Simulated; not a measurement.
## Converging the field response of a SrZrO3 (001), SrO faces film

Which settings does the induced dipole of a SrZrO3 (001), SrO faces film need, and which can be cut?

Program: an electronic-structure code. Level of theory: plane-wave DFT, PBE, built-in PAW, in the first sound run; inputs show where later runs differ. Results are calculated unless marked as measured.

### Step 1. Set-up

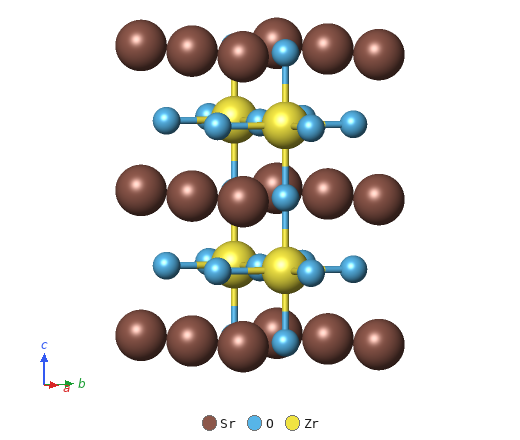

The starting structure, seen from the side, with the c axis up (strontium brown, oxygen blue, zirconium yellow). 2×1×1 cells are drawn. Some periodic images of atoms are drawn too.

The cell holds 12 atoms: 3 Sr, 7 O and 2 Zr. Its edges and angles: a = 4.100 Å, b = 4.100 Å, c = 26.200 Å, α = 90.0°, β = 90.0°, γ = 90.0°. It derives from SrZrO3 (perovskite SrZrO3). Vacuum lies along c.

### Step 2. Single point, setting first choice

The first choice: the default cutoff of 420 eV, a 6×6×1 mesh, 18 Å of vacuum, 0.1 V/Å and a tight threshold. Each later run changes one input against this one; other functionals and files bring their own cutoffs.

input.yaml

```yaml
crystal:
  lattice:
    - [4.1, 0.0, 0.0]
    - [0.0, 4.1, 0.0]
    - [0.0, 0.0, 26.2]
  atoms:
    - { symbol: Sr, position: [0.0, 0.0, 0.3435114504] }
    - { symbol: O, position: [0.5, 0.5, 0.3435114504] }
    - { symbol: Zr, position: [0.5, 0.5, 0.4217557252] }
    - { symbol: O, position: [0.0, 0.5, 0.4217557252] }
    - { symbol: O, position: [0.5, 0.0, 0.4217557252] }
    - { symbol: Sr, position: [0.0, 0.0, 0.5] }
    - { symbol: O, position: [0.5, 0.5, 0.5] }
    - { symbol: Zr, position: [0.5, 0.5, 0.5782442748] }
    - { symbol: O, position: [0.0, 0.5, 0.5782442748] }
    - { symbol: O, position: [0.5, 0.0, 0.5782442748] }
    - { symbol: Sr, position: [0.0, 0.0, 0.6564885496] }
    - { symbol: O, position: [0.5, 0.5, 0.6564885496] }
kpoints:
  mp_grid: { grid: [6, 6, 1] }
hamiltonian:
  xc: pbe
scf:
  occupations: { method: fixed }
  convergence: { dr2_threshold: 1.0e-10 }
efield:
  axis: 3
  dipole_correction: true
  ramp_position: 0.97
  ramp_width: 0.06
  amplitude: 0.1
output:
  write_potential: true
  write_density: true
  volumetric_format: npy
```

Run with:

```bash
$ dft run input.yaml --threads 2 --pin off --max-ram 3072MiB --backend cpu --events-out ev --progress --plain --runs-dir out
```

Numbers of over 12 decimals in the logs are rounded to 6 here.

The program printed:

```text
Engine: dft, aarch64-unknown-linux-gnu
Pseudopotentials: kind: paw
Pseudopotential: Sr, paw, valence charge 10, recommended cutoff 420 eV (normal), Sr.paw
Pseudopotential: O, paw, valence charge 6, recommended cutoff 420 eV (normal), O.paw
Pseudopotential: Zr, paw, valence charge 12, recommended cutoff 420 eV (normal), Zr.paw
Functional definition: PBE
  parameter kappa = 0.804
  parameter beta = 0.066725
  exchange = pbe_x(kappa = kappa, mu = beta*pi^2/3)
  correlation = pbe_c(beta = beta)
Crystal: 12 atoms, lattice volume = 440.422 Å³
Basis set: ecut = 420 eV, 8591 PW (Γ)
Bands: 60, of which v1, the nominal top of the filled ones, is band 48 counted from 1 (47 counted from 0)
Symmetry: 8 space group operations
k-points: 10 of 36
Non-local potential: Sr, projectors of the file, l = 0: 3, l = 1: 2, l = 2: 2
Non-local potential: O, projectors of the file, l = 0: 2, l = 1: 2, l = 2: 1
Non-local potential: Zr, projectors of the file, l = 0: 3, l = 1: 2, l = 2: 2, l = 3: 2
PAW form: soft (Blöchl's): semilocal exchange-correlation on the pseudo side does not see the compensation charge
PAW one-centre angular grid: Sr, 110 points (default); XC on 64 Gauss nodes
PAW one-centre angular grid: O, 110 points (default); XC on 64 Gauss nodes
PAW one-centre angular grid: Zr, 590 points (default); XC on 64 Gauss nodes
Initial density: superposition of atomic densities (neutral atoms: chi_scale 0, normalization atom, screened)
Initial wavefunctions: pseudopotential atomic-orbital guess
Functional: x = pbe(κ = 0.804, μ = 0.219515), c = pbe(β = 0.066725)
SCF iter   1: F=—  HF=-23007.488355 eV  |F-HF|=—  |Δ(HF+E_count)|=         —  Δρ=1.03e-1  dr2=5.67e1  ethr=3.10e-3  p=0.109 e·Å  D=4.46e-2 V/Å  ΔV_dip=-1.17 eV  dr2_dipole=2.23e-3  V_vac-E_F(+/−)=13.01/11.78 eV  ⟨swp⟩=6.8  Hψ=2526  notcnv=0  defer=87
efield: sawtooth ramp at fractional position 0.9700 (set: `efield.ramp_position`, or a place that a band, a saddle search or an elastic batch's reference lends), width 0.0600; the density the first Hamiltonian is built on has a dipole p = 0.109 e·Å; the dipole correction subtracts the counter field D = 4.46e-2 V/Å, which shifts the + side's vacuum level by -1.17 eV against the − side's; the planar-averaged density in the ramp window peaks in size at 1.6e-6 e/Å³
preconditioner: auto → Resta (q_TF=auto, 2.117 Å⁻¹)  ε∞=1.9  [insulator: Δε(μ)=5.966 eV  Ē_g=17.430 eV  n_scr=68 (ndim 8)  ℏωp=16.4 eV  f_vac=0.521  ε∞_Penn≈1.9  vacuum switching on, ρ_ref=2.2e-2 e/Å³]
SCF iter   2: F=—  HF=-22993.534957 eV  |F-HF|=—  |Δ(HF+E_count)|=    1.40e1  Δρ=6.57e-2  dr2=1.17e1  ethr=3.10e-3  p=0.076 e·Å  D=3.13e-2 V/Å  ΔV_dip=-0.82 eV  dr2_dipole=1.58e-3  V_vac-E_F(+/−)=5.25/3.68 eV  ⟨swp⟩=4.8  Hψ=1632  notcnv=0  defer=96  κ⁻¹=1.0e0(r=1)
SCF iter   3: F=—  HF=-22991.079949 eV  |F-HF|=—  |Δ(HF+E_count)|=    2.46e0  Δρ=1.58e-2  dr2=1.39e0  ethr=3.10e-3  p=0.095 e·Å  D=3.89e-2 V/Å  ΔV_dip=-1.02 eV  dr2_dipole=5.79e-4  V_vac-E_F(+/−)=5.33/3.96 eV  ⟨swp⟩=3.7  Hψ=1231  notcnv=0  defer=89  κ⁻¹=1.7e-2(r=2)
SCF iter   4: F=—  HF=-22990.834788 eV  |F-HF|=—  |Δ(HF+E_count)|=   2.45e-1  Δρ=1.02e-2  dr2=3.30e-1  ethr=1.44e-3  p=0.080 e·Å  D=3.30e-2 V/Å  ΔV_dip=-0.87 eV  dr2_dipole=1.13e-4  V_vac-E_F(+/−)=4.55/3.02 eV  ⟨swp⟩=3.6  Hψ=886  notcnv=0  defer=95  κ⁻¹=7.4e-3(r=3)
SCF iter   5: F=—  HF=-22990.789374 eV  |F-HF|=—  |Δ(HF+E_count)|=   4.54e-2  Δρ=2.94e-3  dr2=2.33e-2  ethr=3.43e-4  p=0.083 e·Å  D=3.42e-2 V/Å  ΔV_dip=-0.90 eV  dr2_dipole=3.45e-5  V_vac-E_F(+/−)=3.98/2.48 eV  ⟨swp⟩=3.6  Hψ=871  notcnv=0  defer=98  κ⁻¹=8.0e-4(r=4)
SCF iter   6: F=—  HF=-22990.793012 eV  |F-HF|=—  |Δ(HF+E_count)|=   3.64e-3  Δρ=8.57e-4  dr2=3.27e-3  ethr=2.43e-5  p=0.089 e·Å  D=3.64e-2 V/Å  ΔV_dip=-0.95 eV  dr2_dipole=1.58e-5  V_vac-E_F(+/−)=4.01/2.57 eV  ⟨swp⟩=3.7  Hψ=1018  notcnv=0  defer=99  κ⁻¹=3.0e-5(r=5)
SCF iter   7: F=—  HF=-22990.793926 eV  |F-HF|=—  |Δ(HF+E_count)|=   9.14e-4  Δρ=4.75e-4  dr2=9.14e-4  ethr=3.41e-6  p=0.086 e·Å  D=3.53e-2 V/Å  ΔV_dip=-0.92 eV  dr2_dipole=6.75e-6  V_vac-E_F(+/−)=3.93/2.46 eV  ⟨swp⟩=3.8  Hψ=951  notcnv=0  defer=100  κ⁻¹=1.2e-5(r=6)
SCF iter   8: F=—  HF=-22990.794013 eV  |F-HF|=—  |Δ(HF+E_count)|=   8.75e-5  Δρ=1.52e-4  dr2=1.19e-4  ethr=9.52e-7  p=0.087 e·Å  D=3.56e-2 V/Å  ΔV_dip=-0.93 eV  dr2_dipole=8.44e-7  V_vac-E_F(+/−)=3.95/2.48 eV  ⟨swp⟩=2.0  Hψ=767  notcnv=0  defer=100  κ⁻¹=7.7e-7(r=7)
SCF iter   9: F=—  HF=-22990.794024 eV  |F-HF|=—  |Δ(HF+E_count)|=   1.08e-5  Δρ=6.65e-5  dr2=2.36e-5  ethr=1.24e-7  p=0.087 e·Å  D=3.59e-2 V/Å  ΔV_dip=-0.94 eV  dr2_dipole=2.00e-7  V_vac-E_F(+/−)=3.97/2.51 eV  ⟨swp⟩=2.0  Hψ=805  notcnv=0  defer=96  κ⁻¹=1.9e-7(r=8)
SCF iter  10: F=—  HF=-22990.794026 eV  |F-HF|=—  |Δ(HF+E_count)|=   1.62e-6  Δρ=2.00e-5  dr2=1.33e-6  ethr=2.46e-8  p=0.087 e·Å  D=3.58e-2 V/Å  ΔV_dip=-0.94 eV  dr2_dipole=2.58e-10  V_vac-E_F(+/−)=3.96/2.50 eV  ⟨swp⟩=2.0  Hψ=781  notcnv=0  defer=91  κ⁻¹=9.0e-8(r=8)
SCF iter  11: F=—  HF=-22990.794360 eV  |F-HF|=—  |Δ(HF+E_count)|=   3.34e-4  Δρ=3.34e-6  dr2=3.45e-8  ethr=1.38e-9  p=0.087 e·Å  D=3.58e-2 V/Å  ΔV_dip=-0.94 eV  dr2_dipole=1.43e-9  V_vac-E_F(+/−)=3.96/2.50 eV  ⟨swp⟩=2.0  Hψ=968  notcnv=0  defer=88  κ⁻¹=7.0e-8(r=8)
SCF iter  12: F=—  HF=-22990.794360 eV  |F-HF|=—  |Δ(HF+E_count)|=   4.22e-8  Δρ=1.87e-6  dr2=9.36e-9  ethr=3.59e-11  p=0.087 e·Å  D=3.58e-2 V/Å  ΔV_dip=-0.94 eV  dr2_dipole=1.50e-10  V_vac-E_F(+/−)=3.96/2.50 eV  ⟨swp⟩=2.3  Hψ=1023  notcnv=0  defer=88  κ⁻¹=3.8e-8(r=8)
SCF iter  13: F=—  HF=-22990.794360 eV  |F-HF|=—  |Δ(HF+E_count)|=   1.46e-8  Δρ=7.02e-7  dr2=1.73e-9  ethr=9.75e-12  p=0.087 e·Å  D=3.58e-2 V/Å  ΔV_dip=-0.94 eV  dr2_dipole=1.28e-10  V_vac-E_F(+/−)=3.96/2.50 eV  ⟨swp⟩=2.0  Hψ=917  notcnv=0  defer=88  κ⁻¹=2.6e-7(r=8)
SCF iter  14: F=—  HF=-22990.794360 eV  |F-HF|=—  |Δ(HF+E_count)|=   1.60e-9  Δρ=2.85e-7  dr2=2.62e-10  ethr=1.80e-12  p=0.087 e·Å  D=3.58e-2 V/Å  ΔV_dip=-0.94 eV  dr2_dipole=3.61e-13  V_vac-E_F(+/−)=3.96/2.50 eV  ⟨swp⟩=2.1  Hψ=860  notcnv=0  defer=88  κ⁻¹=1.4e-7(r=8)
SCF iter  15: F=-22990.794360 eV  HF=-22990.794360 eV  |F-HF|=6.55e-11  |Δ(HF+E_count)|=  5.09e-11  Δρ=1.34e-7  dr2=4.15e-11  ethr=1.00e-12  p=0.087 e·Å  D=3.58e-2 V/Å  ΔV_dip=-0.94 eV  dr2_dipole=3.34e-14  V_vac-E_F(+/−)=3.96/2.50 eV  ⟨swp⟩=25.8  Hψ=4115  notcnv=0
SCF 1 converged in 15 iterations: F = -22990.794360 eV  dr2 = 4.15e-11
  greatest PAW one-centre occupation: 0.995 electrons in one spin orbital (limit 2), on the Zr atom at site 7 (counted from 0), in its partial waves of l = 0
WARN: The output density's exchange-correlation potential varies sharply where the density is thin. Do not read a vacuum level from v_tot or v_xc, or from such a field of the output density. On a cell that repeats whose density bears no net charge and no dipole along the vacuum's axis use v_es (v_loc + v_h of the components); under efield.dipole_correction with no amplitude use v_es + v_field, which holds any externa [...]
SCF converged after 15 iterations
Stability not checked: this state was not tested for a lower state beside it, because the mixer in use, unlike msr1, does not test its closes by its own steps (another_mixer; see scf.mixing.algorithm and scf.lower_state_search)
Free energy (F): -22990.794360 eV
Harris-Foulkes:  -22990.794360 eV  (|F-HF|=6.55e-11)
Internal energy: -22990.794360 eV  (E = F + TS)
E sigma→0 (E₀):  -22990.794360 eV
Fermi energy:    1.657214 eV
Dipole field:    D = 0.035827 V/Å  (p = 0.087199 e·Å, saw-weighted, corrected)
Work function:   not extracted (applied field tilts the vacuum); planar V_es + V_field profile in the machine report
Levels:          The Fermi level and band energies are counted from a zero that moves with the ramp; work functions are not
--- Per-component energies (eV) ---
  E_band       = -1105.843694
  E_kinetic    = 2638.988364
  E_local      = -91301.333762  (includes V_loc(G=0)·N_el)
  E_nonlocal   = 1090.428397
  E_hartree    = 44266.226095
  E_xc         = -1368.801957
  E_vxc        = -1538.564692  (∫ρ·V_xc dr)
  E_paw        = -15094.898617  (= ΣΔE_a)
  E_vpaw       = -527.826050  (= ΣTr[D̂ρ^β])
  E_aug_tail   = 0.017252  (compensation charges beyond the density's cutoff)
  E_efield     = -0.007158  (sawtooth field / dipole correction)
  E_vefield    = -0.005596  (∫n·V_field dr)
  E_ewald      = 36778.587026
  E_smearing   = -0.000000  (= −TS)
  E_closure    = -0.000000  (closes the sum)
  Σ components = -22990.794360   (vs F -22990.794360, Δ=0.00e0)
--- Band table (eV; the first three rows and the last of 10) ---
  k-point 0: bands = [... 44 lower, 1.3523, 1.3523, 1.4928, 1.4928, 3.5835, 4.0367, 4.7535, 5.2491, ... 8 higher]
  k-point 1: bands = [... 44 lower, 1.0781, 1.2716, 1.4370, 1.4633, 3.8103, 4.2598, 5.0052, 5.8657, ... 8 higher]
  k-point 2: bands = [... 44 lower, 1.1769, 1.3651, 1.4329, 1.4886, 4.4510, 4.8838, 5.7231, 6.1576, ... 8 higher]
  k-point 9: bands = [... 44 lower, 1.5674, 1.5791, 1.5791, 1.6572, 6.3181, 6.3181, 6.5531, 6.5531, ... 8 higher]
```

The job ended after 20 s (2 threads of Arm Neoverse V2, shared host; peak memory 0.72 GiB).

This step gave:

* gap on the k-mesh: 1.926 eV
* dipole along the normal: 0.08720 e·Å
* equivalent conductor thickness p/(ε₀AE): 9.387 Å

Running mean over 4.1 Å of the planar mean, with the applied field; the ramp of the sawtooth is left out. Table of electron's electrostatic potential energy less the highest filled level by z:

| z (Å) | electron's electrostatic potential energy less the highest filled level (eV) |
| --- | --- |
| 4 | 2.82 |
| 6 | 2.82 |
| 8 | -1.61 |
| 10 | -5.91 |
| 12 | -5.86 |
| 14 | -5.82 |
| 16 | -5.83 |
| 18 | -1.53 |
| 20 | 3.16 |
| 22 | 3.68 |

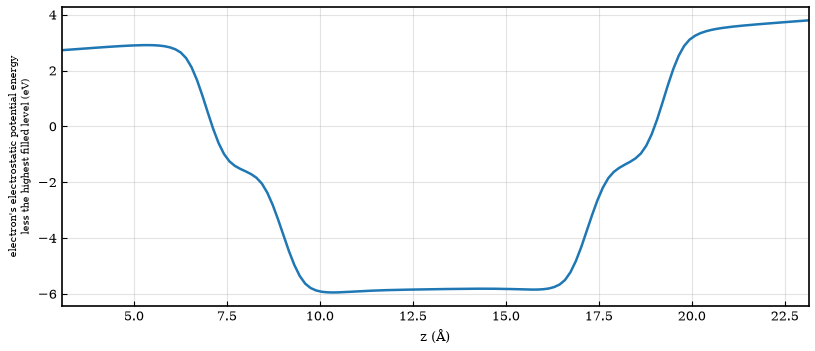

Electron's electrostatic potential energy less the highest filled level against z.

The dipole corresponds to a conductor 9.387 Å thick.

### Step 3. Run, box 26.2 Å

input.yaml, as its differences from that of step 2:

```diff
@@ -31,2 +31,4 @@
   amplitude: 0.1
+basis:
+  ecutwfc: "250 eV"
 output:
```

The program printed:

```text
Warning: basis.ecutwfc = 250 eV is below the records' recommended 420 eV, and the density's cutoff is lower with it unless basis.ecutrho_ratio is high enough to keep the records' density cutoff: compare with a run at a higher cutoff
[...]
Crystal: 12 atoms, lattice volume = 440.422 Å³
Basis set: ecut = 250 eV, 3987 PW (Γ)
[...]
k-point 0: bands = [... 44 lower, 1.2663, 1.2697, 1.3866, 1.3866, 3.5331, 3.9918, 4.5331, 5.2059, ... 8 higher]
  k-point 1: bands = [... 44 lower, 1.0453, 1.1846, 1.3371, 1.3980, 3.7634, 4.2187, 4.7848, 5.7824, ... 8 higher]
  k-point 2: bands = [... 44 lower, 1.1260, 1.2947, 1.3967, 1.4556, 4.4137, 4.8523, 5.5077, 6.1202, ... 8 higher]
  k-point 9: bands = [... 44 lower, 1.5328, 1.5673, 1.5673, 1.6329, 6.2977, 6.2977, 6.5319, 6.5319, ... 8 higher]
[key lines of the parts left out:]
SCF converged after 15 iterations
Free energy (F): -22977.872022 eV
Fermi energy:    1.632916 eV
Dipole field:    D = 0.035847 V/Å  (p = 0.087250 e·Å, saw-weighted, corrected)
```

The job ended after 8.7 s (2 threads; peak memory 0.46 GiB; 17 s of CPU time).

The dipole corresponds to a conductor 9.392 Å thick, +0.06 % from the first choice, at 0.43 times its CPU time.

### Step 4. Single point, box 26.2 Å

input.yaml, as its differences from that of step 3:

```diff
@@ -32,3 +32,3 @@
 basis:
-  ecutwfc: "250 eV"
+  ecutwfc: "330 eV"
 output:
```

The program printed:

```text
[...]
Crystal: 12 atoms, lattice volume = 440.422 Å³
Basis set: ecut = 330 eV, 5973 PW (Γ)
Bands: 60, of which v1, the nominal top of the filled ones, is band 48 counted from 1 (47 counted from 0)
Symmetry: 8 space group operations
k-points: 10 of 36
[...]
k-point 0: bands = [... 44 lower, 1.3591, 1.3591, 1.4956, 1.4956, 3.5837, 4.0361, 4.7002, 5.2407, ... 8 higher]
  k-point 1: bands = [... 44 lower, 1.0765, 1.2802, 1.4422, 1.4648, 3.8112, 4.2598, 4.9517, 5.8578, ... 8 higher]
  k-point 2: bands = [... 44 lower, 1.1845, 1.3719, 1.4290, 1.4895, 4.4520, 4.8836, 5.6712, 6.1494, ... 8 higher]
  k-point 9: bands = [... 44 lower, 1.5595, 1.5710, 1.5710, 1.6493, 6.3157, 6.3157, 6.5499, 6.5499, ... 8 higher]
[key lines of the parts left out:]
SCF converged after 15 iterations
Free energy (F): -22989.490540 eV
Fermi energy:    1.649299 eV
Dipole field:    D = 0.035860 V/Å  (p = 0.087280 e·Å, saw-weighted, corrected)
```

Run time: 14 s. Hardware: 2 threads; peak memory 0.57 GiB.

The dipole corresponds to a conductor 9.395 Å thick, +0.09 % from the first choice, at 0.68 times its CPU time.

### Step 5. Single point, box 26.2 Å (run 2)

input.yaml, as its differences from that of step 4:

```diff
@@ -32,3 +32,3 @@
 basis:
-  ecutwfc: "330 eV"
+  ecutwfc: "600 eV"
 output:
```

The program printed:

```text
[...]
Crystal: 12 atoms, lattice volume = 440.422 Å³
Basis set: ecut = 600 eV, 14725 PW (Γ)
Bands: 60, of which v1, the nominal top of the filled ones, is band 48 counted from 1 (47 counted from 0)
Symmetry: 8 space group operations
k-points: 10 of 36
[...]
k-point 0: bands = [... 44 lower, 1.3522, 1.3522, 1.4929, 1.4929, 3.5856, 4.0384, 4.7642, 5.2492, ... 8 higher]
  k-point 1: bands = [... 44 lower, 1.0782, 1.2714, 1.4370, 1.4637, 3.8124, 4.2615, 5.0160, 5.8659, ... 8 higher]
  k-point 2: bands = [... 44 lower, 1.1766, 1.3649, 1.4331, 1.4890, 4.4530, 4.8855, 5.7335, 6.1577, ... 8 higher]
  k-point 9: bands = [... 44 lower, 1.5678, 1.5794, 1.5794, 1.6575, 6.3186, 6.3186, 6.5535, 6.5535, ... 8 higher]
[key lines of the parts left out:]
SCF converged after 15 iterations
Free energy (F): -22990.836693 eV
Fermi energy:    1.657549 eV
Dipole field:    D = 0.035827 V/Å  (p = 0.087201 e·Å, saw-weighted, corrected)
```

Elapsed: 35 s, on 2 threads; peak memory 1.1 GiB.

The dipole corresponds to a conductor 9.387 Å thick, +0.00 % from the first choice, at 1.7 times its CPU time.

### Step 6. Single point, box 26.2 Å (run 3)

input.yaml, as its differences from that of step 5:

```diff
@@ -19,3 +19,3 @@
 kpoints:
-  mp_grid: { grid: [6, 6, 1] }
+  mp_grid: { grid: [1, 1, 1] }
 hamiltonian:
@@ -31,4 +31,2 @@
   amplitude: 0.1
-basis:
-  ecutwfc: "600 eV"
 output:
```

The program printed:

```text
[...]
Crystal: 12 atoms, lattice volume = 440.422 Å³
Basis set: ecut = 420 eV, 8591 PW (Γ)
Bands: 60, of which v1, the nominal top of the filled ones, is band 48 counted from 1 (47 counted from 0)
Symmetry: 8 space group operations
k-points: 1
[...]
Internal energy: -22972.105782 eV  (E = F + TS)
E sigma→0 (E₀):  -22972.105782 eV
Fermi energy:    1.978908 eV
Dipole field:    D = 0.043427 V/Å  (p = 0.105699 e·Å, saw-weighted, corrected)
Work function:   not extracted (applied field tilts the vacuum); planar V_es + V_field profile in the machine report
[...]
--- Band table (eV) ---
  k-point 0: bands = [... 44 lower, 1.9037, 1.9037, 1.9789, 1.9789, 3.4887, 3.8023, 4.5130, 4.6980, ... 8 higher]
[key lines of the parts left out:]
SCF converged after 17 iterations
Free energy (F): -22972.105782 eV
```

Elapsed: 2 s, on 2 threads; peak memory 0.41 GiB; 3.6 s of CPU time.

The dipole corresponds to a conductor 11.378 Å thick, +21.22 % from the first choice, at 0.092 times its CPU time.

### Step 7. Single point, box 26.2 Å (run 4)

input.yaml, as its differences from that of step 6:

```diff
@@ -19,3 +19,3 @@
 kpoints:
-  mp_grid: { grid: [1, 1, 1] }
+  mp_grid: { grid: [2, 2, 1] }
 hamiltonian:
```

The program printed:

```text
[...]
Crystal: 12 atoms, lattice volume = 440.422 Å³
Basis set: ecut = 420 eV, 8591 PW (Γ)
Bands: 60, of which v1, the nominal top of the filled ones, is band 48 counted from 1 (47 counted from 0)
Symmetry: 8 space group operations
k-points: 3 of 4
[...]
Work function:   not extracted (applied field tilts the vacuum); planar V_es + V_field profile in the machine report
[...]
--- Band table (eV) ---
  k-point 0: bands = [... 44 lower, 1.4086, 1.4086, 1.5362, 1.5362, 3.5764, 4.0159, 4.7527, 5.1941, ... 8 higher]
  k-point 1: bands = [... 44 lower, 1.1956, 1.3788, 1.4155, 1.5605, 5.1970, 5.5535, 5.6898, 6.0634, ... 8 higher]
  k-point 2: bands = [... 44 lower, 1.5776, 1.5776, 1.6335, 1.7199, 6.3119, 6.3119, 6.5357, 6.5357, ... 8 higher]
[key lines of the parts left out:]
SCF converged after 15 iterations
Free energy (F): -22990.079271 eV
Fermi energy:    1.719912 eV
Dipole field:    D = 0.036675 V/Å  (p = 0.089265 e·Å, saw-weighted, corrected)
```

Wall time 3.9 s (2 threads); peak memory 0.65 GiB; 7.5 s of CPU time.

The dipole corresponds to a conductor 9.609 Å thick, +2.37 % from the first choice, at 0.19 times its CPU time.

### Step 8. Single point, box 26.2 Å (run 5)

input.yaml, as its differences from that of step 7:

```diff
@@ -19,3 +19,3 @@
 kpoints:
-  mp_grid: { grid: [2, 2, 1] }
+  mp_grid: { grid: [3, 3, 1] }
 hamiltonian:
```

The program printed:

```text
[...]
Crystal: 12 atoms, lattice volume = 440.422 Å³
Basis set: ecut = 420 eV, 8591 PW (Γ)
Bands: 60, of which v1, the nominal top of the filled ones, is band 48 counted from 1 (47 counted from 0)
Symmetry: 8 space group operations
k-points: 3 of 9
[...]
Work function:   not extracted (applied field tilts the vacuum); planar V_es + V_field profile in the machine report
[...]
--- Band table (eV) ---
  k-point 0: bands = [... 44 lower, 1.3644, 1.3644, 1.5028, 1.5028, 3.5826, 4.0348, 4.7526, 5.2410, ... 8 higher]
  k-point 1: bands = [... 44 lower, 1.1878, 1.3745, 1.4351, 1.4880, 4.4502, 4.8818, 5.7222, 6.1483, ... 8 higher]
  k-point 2: bands = [... 44 lower, 1.2832, 1.3149, 1.4587, 1.5104, 5.1839, 5.5620, 6.4673, 6.6281, ... 8 higher]
[key lines of the parts left out:]
SCF converged after 15 iterations
Free energy (F): -22990.711308 eV
Fermi energy:    1.510446 eV
Dipole field:    D = 0.035902 V/Å  (p = 0.087382 e·Å, saw-weighted, corrected)
```

Wall time 6.4 s (2 threads); peak memory 0.6 GiB.

The dipole corresponds to a conductor 9.406 Å thick, +0.21 % from the first choice, at 0.32 times its CPU time.

(Continued in part 2 of 3.)

[Logs are printed without paths, hosts, clocks, repeated set-up lines and the standing remarks that a program may print on its own settings, such as how far it seeks lower states.]

[Hosts, paths, dates, database ids (printed as entryN), source tags and the programs' standing remarks are cut or masked in the printed files.]

[Maps of the electrostatic potential energy from the program leave out the sawtooth potential of an applied field or a dipole correction, so their vacuum need not be flat; planar profiles and work functions include it.]
